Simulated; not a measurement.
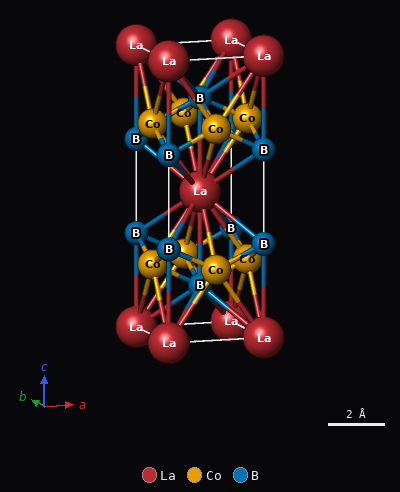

Fig. 1: The structure as given in the input (ball-and-stick view of the cell 2 times as large as that of the calculation, set on its symmetry axes, seen slightly off an axis).

# Single-point calculation, with input and output: LaCo2B2

The run: single-point calculation of LaCo2B2 (5 atoms in the cell). Method and program: DFT, PBE, plane waves, PAW, spin-orbit coupling, Ueff = 2 eV on La f.

The structure was built on a prototype by a generator; it need not be a known phase.

## Input
```yaml
crystal:
  lattice:
    - [-1.7986194148, 1.7986194148, 5.133345143]
    - [1.7986194148, -1.7986194148, 5.133345143]
    - [1.7986194148, 1.7986194148, -5.133345143]
  atoms:
    - { symbol: La, position: [0.0, 0.0, 0.0] }
    - { symbol: Co, position: [0.75, 0.25, 0.5], spin: 1.5, spin_axis: [0.0, 0.0, 1.0] }
    - { symbol: Co, position: [0.25, 0.75, 0.5], spin: 1.5, spin_axis: [0.0, 0.0, 1.0] }
    - { symbol: B, position: [0.3328452962, 0.3328452962, 0.0] }
    - { symbol: B, position: [0.6671547038, 0.6671547038, 0.0] }
  symmetry: { detect: false }
basis:
  ecutwfc: 420
  ecutrho_ratio: 4
kpoints:
  mp_grid: { grid: [12, 12, 12] }
hamiltonian:
  xc: pbe
  hubbard: { sites: [{ species: La, l: f, u_eff: 2.0 }], double_counting: fll }
scf:
  occupations: { method: fermi_dirac, width: 0.005 }
output:
  forces: true
  stress: true
magnetization:
  noncollinear: true
  spin_orbit: true
```

Machine: 4 threads of Arm Neoverse V2, 24 GiB of memory available, shared host.

Command:
```bash
dft run input.yaml --threads 4 --pin off --max-ram 8192MiB --backend cpu --events-out ev --progress --plain --runs-dir out
```

## What the program printed
```
Warning: output.stress: scf.convergence.dr2_threshold = 1e-7 eV (the SCF's general default) is looser than the 5e-10 eV advised for a printed stress (1e-10 eV for each atom of the cell: 5). What an SCF threshold leaves in a stress goes as its square root, and in the free energy as the threshold itself, and one threshold admits the most on a small cell: of the crystals measured, under no hybrid functional and no lock of the moments, on runs that ended without the residual-converged pass, on stresses that held no estimate of that error, the worst erred by over 100 MPa in a component at 1e-7 eV an atom and by under 5 at 1e-10. Set scf.convergence.dr2_threshold to 5e-10 eV or tighter. The threshold is an SCF's pass mark: one that does not reach it within its budget of iterations ends unconverged, or closes short of it on a stop that the run arms, and scf.convergence.dr2_threshold's page says what that costs each kind of run
basis.fft_grid_basis auto: the FFT boxes are laid along the combinations [[1, 0, 1], [0, 1, 1], [0, 0, 1]] of the cell's own vectors, 3.597, 3.597 and 5.729 Å long. The dense box has 25×25×40 points. Along the cell's own vectors, as sized, it would have 40×40×40, 2.56 times as many. Of the 8 symmetry operations that the crystal satisfies within crystal.symmetry.tolerance (time reversal apart; of a slab, those that keep its plane) the dense box along the cell's own vectors carries 8, and the one as laid loses 6 of those. basis.fft_grid_basis: typed keeps the cell's own vectors: state it where this run's energies or levels are differenced outside the engine with another run's, or held beside a run that keeps those vectors.
La: projections on atomic orbitals take those of the free atom [Kr 4d10] 4f0 5s2 5p6 5d1 6s2, of charge +0.00 (hamiltonian.pseudopotentials.projection_atoms); the dataset's partial waves leave at most 8.5e-6 of an orbital's norm unspanned inside its sphere
Co: projections on atomic orbitals take those of the free atom [Ne] 3s2 3p6 3d7 4s2, of charge +0.00 (hamiltonian.pseudopotentials.projection_atoms); the dataset's partial waves leave at most 1.4e-9 of an orbital's norm unspanned inside its sphere
B: projections on atomic orbitals take those of the free atom [He] 2s2 2p1, of charge +0.00 (hamiltonian.pseudopotentials.projection_atoms); the dataset's partial waves leave at most 9.2e-14 of an orbital's norm unspanned inside its sphere
Engine: dft, aarch64-unknown-linux-gnu
Pseudopotentials: kind: paw_fr
Pseudopotential: La, paw_fr, valence charge 11, recommended cutoff 420 eV (normal), La.paw#standard-fr
Pseudopotential: Co, paw_fr, valence charge 17, recommended cutoff 420 eV (normal), Co.paw#standard-fr
Pseudopotential: B, paw_fr, valence charge 3, recommended cutoff 420 eV (normal), B.paw#standard-fr
Functional definition: PBE
  parameter kappa = 0.804
  parameter beta = 0.06672455060314922
  exchange = pbe_x(kappa = kappa, mu = beta*pi^2/3)
  correlation = pbe_c(beta = beta)
Error: memory limit exceeded: the `cold-start seed` phase needs 10.78 GiB against the run's memory maximum of 8.00 GiB; largest carriers: hubbard atomic tables 6.02 GiB, wavefunctions 4.15 GiB, unmodelled-tail allowance 0.36 GiB, plane-wave basis 0.14 GiB, ion tables 0.12 GiB; this run sums exchange and correlation above basis.xc_grid: 1 (its plan line states the level, which a resume's fixed deck keeps): xc box scratch, where this phase holds it, is freed by typing basis.xc_grid: 1 where that is served, the dense box, on which forces and the stress change with where the atoms sit on the grid; above 1 it holds sets of fields, each of the dense FFT grid's size, one where xc_sum_sets_ram_shed is told, and more where that grid is small for the threads, which a lower --threads can ease, or where more sets divide its points along the first axis more evenly among the threads; basis.xc_grid: 2 can take less where it holds more than four sets; beside a kernel that the sum folds it holds no such fields, which stand under nonlocal-correlation fold; on files that bring a core charge a lower level frees more under converged xc re-evaluation or converged xc re-evaluation excess, where this phase holds it, and far more under ion tables or, behind the SCF, source scf tables, which hold that charge on the exchange–correlation grid, the cube of the level in points for each point of the dense grid (where the key is left out runs that use forces, runs that use the stress, dielectric runs by a finite field, finite-displacement phonons, runs of phonons.displacement_patterns under a GGA or a meta-GGA, phonons by method: dfpt, dielectric runs by the response, runs on support functions, runs on PAW files under a meta-GGA or a hybrid on one, runs at kind: all_electron or under a hybrid on a GGA, runs under a text's formulas of a gradient, and runs on PAW files that evaluate rPW86 or Becke's exchange or LYP's correlation can take a finer level, which can go by the root key accuracy; a number is taken as typed; a frozen pass over a finer state takes that state's level too); a lower level also moves a phonon response's frequencies, a U that a linear-response series measures and a field's Born charges, by the response (dielectric, § Limitations, in the input reference) or by a finite field; with basis.ecutrho_ratio left out a phonons.method: dfpt run under a GGA can take a denser grid at level 1, and more memory; under checkpoint.post_process_only, output.atomic_orbital_hamiltonian's pass stands at its saved state's level: that level is lowered only in the run that saves the state, and a lower --threads takes less chiefly on a dense grid that is small for the threads; a later phase of this entry needs more than this one; wavefunction blocks cannot be spilled: the DFT+U terms tabulate every k-point at once
with nothing else changed it takes a maximum of at least 10.79 GiB, with nothing to spare, and 11.87 GiB leaves up to a tenth: --max-ram 11.87GiB where that set the maximum, else more of the term that did, and with no share typed, where 11.87 GiB is over 0.88 of the host's memory or its container's limit, a share of 0.88 or more that holds the maximum too (--max-ram-frac F), where one does; The budget is ten elevenths of this run's memory maximum, which was set by `override`, `--max-ram`. Only more of that lifts it, as far as the next of its terms, where there is one: `probe`, the memory found free on the host or within its container's limit (plus what this process already holds); `hard-limit-fraction`, `--max-ram-frac`'s share of the host's memory or its container's limit, at most the whole. Or run on fewer --threads (every phase holds memory for each worker), or reduce the deck (k-points, bands, cutoff, basis.xc_grid; a resume cannot: its deck is fixed); --dry-run prints the memory plan (there is none under scf.eigensolver.kind: dense, nor of a phonons: deck that is refused for the q-mesh of its integrals; under relax.cell it leaves out what runs after the relaxation; the manual's page Python interface lists what else it leaves out, under The engine at run.memory_plan())
```

## Outcome

| quantity | value |
| --- | --- |
| outcome | refused by the program |
| space group (tolerance 0.01 Å) | I4/mmm (139) |

## Diagnosis

Settings chosen away from the usual ones: crystal.symmetry = {"detect": false}, hamiltonian.hubbard = {"sites": [{"species": "La", "l": "f", "u_eff": 2.0}], "double_counting": "fll"}, scf.occupations.method = "fermi_dirac", scf.occupations.width = 0.005. The program refused the input: “memory limit exceeded: the `cold-start seed` phase needs 10.78 GiB against the run's memory maximum of 8.00 GiB; largest carriers: hubbard atomic tables 6.02 GiB, wavefunctions 4.15 GiB, unmodelled-tail allowance 0.36 GiB, plane-wave basis 0.14 GiB, ion tables 0.12 GiB …”

Run time: the run behind this (5 atoms in its input) lasted 25 s of wall time on 4 threads of Arm Neoverse V2. The machine was shared, so the time is rough. The program was a development build.
